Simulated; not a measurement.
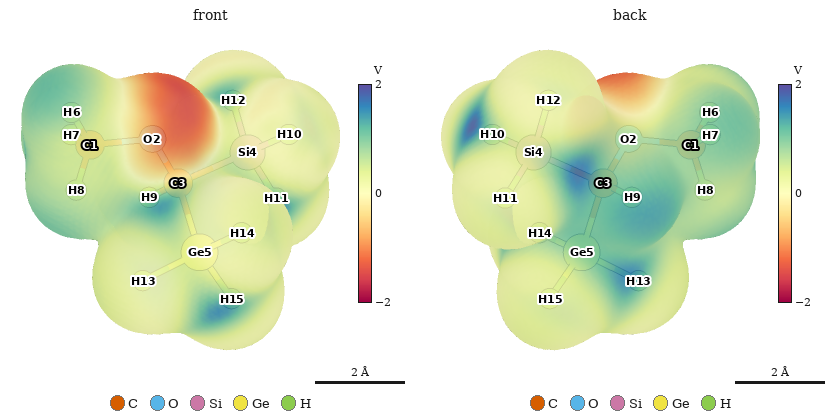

C₂H₁₀GeOSi (SMILES CO[CH]([SiH3])[GeH3]). The molecular electrostatic potential painted on the density surface at 0.004 e/bohr³, seen from the front and from behind; the colour scale runs from red (negative) to blue (positive).

These are results of SCF PBE0, Gaussian basis, not measurements.

```yaml
atoms:
  - { symbol: C, position_ang: [1.7251, -0.2381, -1.3284] }
  - { symbol: O, position_ang: [0.6794, 0.5833, -0.8580] }
  - { symbol: C, position_ang: [0.1077, 0.0285, 0.3097] }
  - { symbol: Si, position_ang: [-0.5062, 1.4247, 1.3862] }
  - { symbol: Ge, position_ang: [-1.4161, -1.0946, -0.1625] }
  - { symbol: H, position_ang: [2.0887, 0.1697, -2.2937] }
  - { symbol: H, position_ang: [2.5799, -0.2342, -0.6166] }
  - { symbol: H, position_ang: [1.3774, -1.2789, -1.5113] }
  - { symbol: H, position_ang: [0.8281, -0.5595, 0.9252] }
  - { symbol: H, position_ang: [-1.4966, 2.2187, 0.6438] }
  - { symbol: H, position_ang: [-1.1279, 0.8726, 2.5990] }
  - { symbol: H, position_ang: [0.6266, 2.2826, 1.7637] }
  - { symbol: H, position_ang: [-0.9392, -2.2977, -1.0150] }
  - { symbol: H, position_ang: [-2.4381, -0.2584, -0.9740] }
  - { symbol: H, position_ang: [-2.0887, -1.6188, 1.1318] }
```

**Describe the electrostatic potential map.**

The most negative region (about −1.4 V) lies over O2, the most positive (about +1.8 V) over Si4 and Ge5. O2 is a likely acceptor of a hydrogen bond.

Cost: the run behind this (15 atoms in its input) needed 10 s of wall time on one thread of Intel Xeon Platinum 8259CL (Skylake/Cascade Lake). The host was shared, so the time is rough. The program was a development build.
